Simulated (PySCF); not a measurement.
## Frequency calculation of SiH$_{2}$O

- system: SiH$_{2}$O
- method: RKS PBE0-D4/def2-TZVP, density fitting (PySCF 2.14.0)

The geometry comes from this level: PBE0-D4/def2-TZVP.

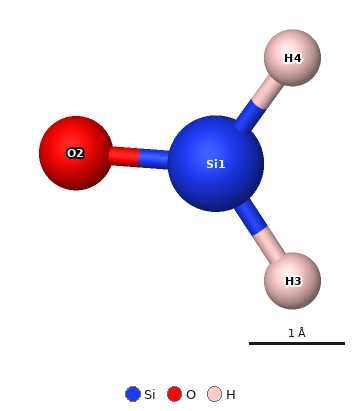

The input geometry (ball-and-stick view, seen at a tilt; atoms are numbered from 1 in the order of the input). Bond lengths as drawn: H–Si 1.49 Å and O–Si 1.52 Å.

Summary

| quantity | value |
| --- | --- |
| outcome | converged |
| total energy | −9952.2641 eV |
| hardware | 4 threads of AMD EPYC, 23 GiB of memory available, shared host |
| wall time | 7.9 s (CPU time 28 s) |
| peak memory | 1.1 GiB |

Input file
```python
import json, numpy as np
from pyscf import gto, scf, dft, mp, cc
EV, BOHR = 27.211386245988, 0.529177210903
mol = gto.M(atom="""
Si -0.290604 -0.276352 0.912508
O 0.476984 -1.567262 0.707621
H -1.644225 -0.016360 0.358502
H 0.220984 0.880612 1.691777
""", basis="def2-tzvp", charge=0, spin=0, max_memory=7225, verbose=0)
def mean_field(mol, dm=None):
    mf = dft.RKS(mol, xc="pbe0").density_fit()
    mf.conv_tol = 1e-9; mf.grids.level = 4
    mf.kernel(dm0=dm)
    if not mf.converged: mf = mf.newton().run(mf.mo_coeff, mf.mo_occ)
    assert mf.converged
    return mf
def d4(mol):
    from pyscf.dispersion.dftd4 import DFTD4Dispersion
    real = gto.M(atom=[(mol.atom_pure_symbol(i), mol.atom_coord(i)) for i in range(4)], unit='B', charge=mol.charge, spin=None, basis='def2-svp', verbose=0)
    r = DFTD4Dispersion(real, xc="pbe0", atm=True).get_dispersion(grad=True); return r["energy"], r["gradient"]
def energy_and_gradient(mol, dm=None):
    mf = mean_field(mol, dm); e, g = d4(mol)
    return mf, (mf.e_tot + e) * EV, (mf.nuc_grad_method().kernel()[:4] + g) * EV / BOHR
out = {}
from pyscf.hessian import thermo
mf = mean_field(mol); n = mol.natm; h = mf.Hessian().kernel(); x0 = mol.atom_coords()
for i in range(n):
    for a in range(3):
        g = []
        for s in (1, -1):
            x = x0.copy(); x[i, a] += s * 0.005; g.append(d4(mol.set_geom_(x, unit='B', inplace=False))[1])
        h[i, :, a, :] += (g[0] - g[1]) / 0.01
for i in range(n): h[i, i] -= h[i].sum(0)  # translational sum rule: the analytic Hessian lacks the grid's response
w = thermo.harmonic_analysis(mol, h, imaginary_freq=False)['freq_wavenumber']; r = w[w > 0] * 1.239842e-4; T = [298.15, 498.15, 698.15, 898.15]
print("Vibrations: " + " ".join(f"{a:.2f}" for a in w) + f" cm⁻¹, zero-point energy {r.sum() / 2:.6f} eV")
A = [r.sum() / 2 + 8.617333e-5 * t * np.log(1 - np.exp(-r / 8.617333e-5 / t)).sum() for t in T]
out.update(energy=(mf.e_tot + d4(mol)[0]) * EV, converged=True, hessian=(h.transpose(0, 2, 1, 3).reshape(3 * n, -1) * EV / BOHR**2).round(5).tolist(), temperatures=T, free_energy=A)
out['s2'] = mf.spin_square()[0]; out['nelec'] = mol.nelec
print(f"Total energy {out['energy']:.6f} eV, <S^2> {out['s2']:.4f}")
json.dump(out, open("out.json", "w"), default=float)
```

Run as:
```bash
OMP_NUM_THREADS=4 python run.py
```

The program's output
```
Vibrations: 684.97 701.44 1000.53 1245.61 2220.69 2236.33 cm⁻¹, zero-point energy 0.501490 eV
Total energy -9952.264111 eV, <S^2> 0.0000
```

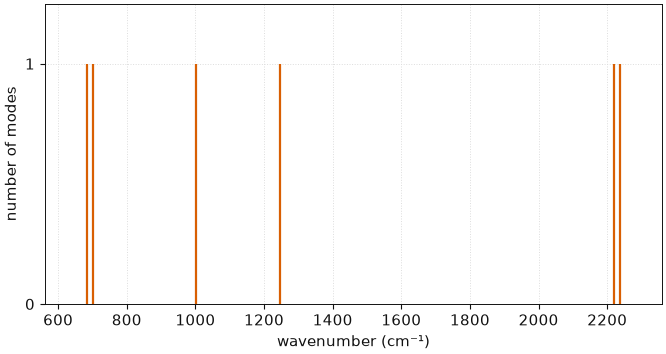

Harmonic vibrational wavenumbers from the force constants; neighbouring modes closer than 7 cm⁻¹ are counted in one stick. 6 modes from 685 to 2236 cm⁻¹, none imaginary.
